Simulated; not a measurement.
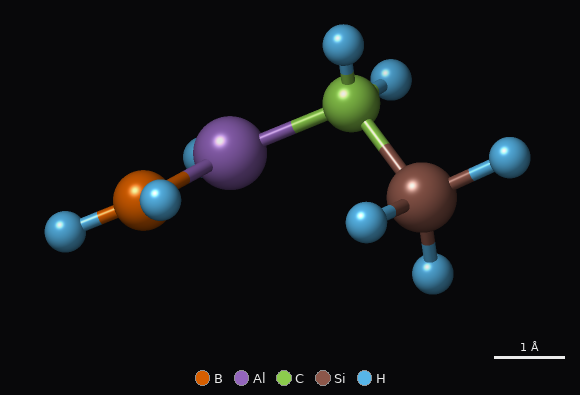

This is the input geometry for a relaxation of CH8AlBSi (coarse preliminary run). The picture is a ball-and-stick view, seen from a free direction.

The start comes from a force field.

Level of theory: RKS PBE-D4/def2-SVP.

Input file:
```yaml
crystal:
  periodic: [false, false, false]
  atoms:
    - {symbol: B, position_ang: [-1.606700, 1.704600, -0.364500]}
    - {symbol: Al, position_ang: [-0.125500, 1.120500, 0.854700]}
    - {symbol: C, position_ang: [0.356000, -0.799200, 0.886700]}
    - {symbol: Si, position_ang: [0.988100, -1.338000, -0.808700]}
    - {symbol: H, position_ang: [-2.219800, 0.958000, -1.071100]}
    - {symbol: H, position_ang: [-1.958900, 2.906200, -0.411300]}
    - {symbol: H, position_ang: [0.685600, 2.181000, 1.768100]}
    - {symbol: H, position_ang: [-0.442500, -1.387800, 1.223900]}
    - {symbol: H, position_ang: [1.233400, -0.926500, 1.652100]}
    - {symbol: H, position_ang: [2.070800, -0.550000, -1.221600]}
    - {symbol: H, position_ang: [-0.210600, -1.162000, -1.725300]}
    - {symbol: H, position_ang: [1.307200, -2.762000, -0.749000]}
basis:
  gaussian: {orbitals: def2-SVP}
hamiltonian: {xc: pbe, dispersion: d4}
relax: {f_tol: 0.03, max_steps: 200}
```

Launched with:
```bash
dft run in.yaml --threads 2 --pin off --events-out ev --progress --plain --max-ram 4352MiB
```

### What does the optimiser find from here?

After 16 accepted moves (17 points after the start) the energy has fallen by 0.701 eV. The largest force component goes from 3.4 to 0.014 eV/Å. The line search rejected the trial step at point 11 of the run, counted from 0. The largest move after the best rigid fit is that of H6, 1.44 Å. By element the largest moves are H 1.44 Å, B 0.37 Å, Al 0.24 Å, Si 0.24 Å, C 0.09 Å. Some distances before and after: B1–Al2 2.005 → 2.119 Å, Si4–H10 1.401 → 1.509 Å, C3–H8 1.048 → 1.112 Å, C3–H9 1.171 → 1.112 Å. Among the angles between lasting bonds that change: C3–Si4–H11 104.2° → 110.2°, H10–Si4–H12 113.0° → 107.7°, Si4–C3–H8 112.6° → 107.5°. Among other motions, groups turn about B1–Al2 by about 90°, Al2–C3 by about 30°. The run took 35 s on 2 threads of Arm Neoverse V2 (shared host).

The structure at the end:

```xyz
12

B    -1.8594    1.9110   -0.2002
Al   -0.0502    1.1906    0.6344
C     0.3085   -0.7447    0.8361
Si    1.0952   -1.5171   -0.6971
H    -2.0116    2.0892   -1.3998
H    -2.8431    2.1910    0.4694
H     1.1133    2.2050    1.0972
H    -0.6325   -1.2997    1.0448
H     0.9981   -0.9013    1.6944
H     2.3697   -0.7974   -1.0623
H     0.1596   -1.4063   -1.8747
H     1.4295   -2.9755   -0.5082
```

After the run, drawn alike:

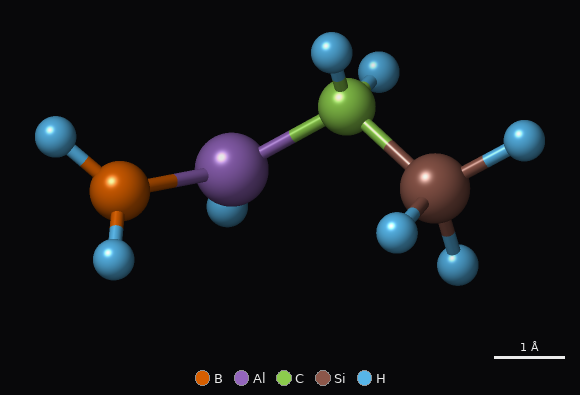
